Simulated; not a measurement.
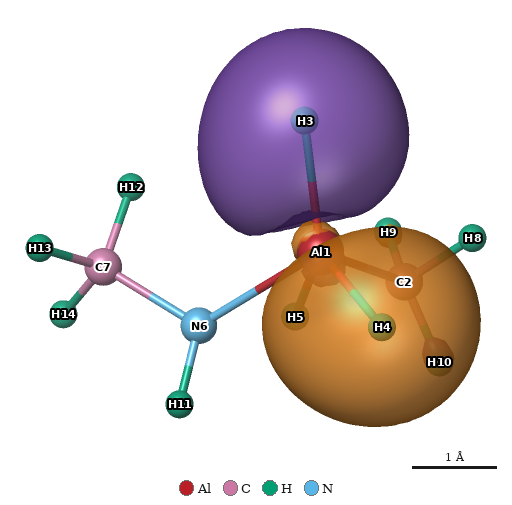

Figure 1: C2H10AlN. The HOMO−1 at ±0.1 Å⁻³ᐟ² (orange and purple are the two phases), seen from one side.

A transition-state structure; geometry: PBE0-D4/def2-TZVP.

Method: RKS PBE0-D4/def2-TZVPP.

The calculation's input:

```
crystal:
  periodic: [false, false, false]
  atoms:
    - {symbol: Al, position_ang: [-0.533563, -0.908319, 0.858967]}
    - {symbol: C, position_ang: [-0.750716, 1.243937, 1.091426]}
    - {symbol: H, position_ang: [-1.824918, -1.429578, 0.094197]}
    - {symbol: H, position_ang: [-0.049612, -1.476085, 2.261428]}
    - {symbol: H, position_ang: [0.239911, 0.611010, 0.320152]}
    - {symbol: N, position_ang: [0.900333, -0.414304, -0.294926]}
    - {symbol: C, position_ang: [0.800132, -0.427994, -1.744120]}
    - {symbol: H, position_ang: [-1.576474, 0.913612, 1.744347]}
    - {symbol: H, position_ang: [-1.216718, 1.874795, 0.331612]}
    - {symbol: H, position_ang: [-0.106046, 1.853091, 1.728503]}
    - {symbol: H, position_ang: [1.848596, -0.560519, 0.024737]}
    - {symbol: H, position_ang: [-0.210890, -0.133757, -2.038380]}
    - {symbol: H, position_ang: [0.981960, -1.421169, -2.168948]}
    - {symbol: H, position_ang: [1.498005, 0.275180, -2.208995]}
basis:
  gaussian: {orbitals: def2-TZVPP}
hamiltonian: {xc: pbe0, dispersion: d4}
output: {orbitals: {seedname: orbitals}}
```

Command:

```sh
dft run in.yaml --threads 4 --pin off --events-out ev --progress --plain --max-ram 9574MiB
```

Question: What is the character of this orbital?

Answer: It lies mainly on Al1 (about 35 %), H4 (about 30 %) and H3 (about 30 %). Its energy is −7.91 eV.

Cost: a run of the PBE0-D4/def2-TZVPP calculation behind this (14 atoms in its input) took 3 s of wall time on 4 threads of Arm Neoverse V2. The host was shared, and the program was a development build.
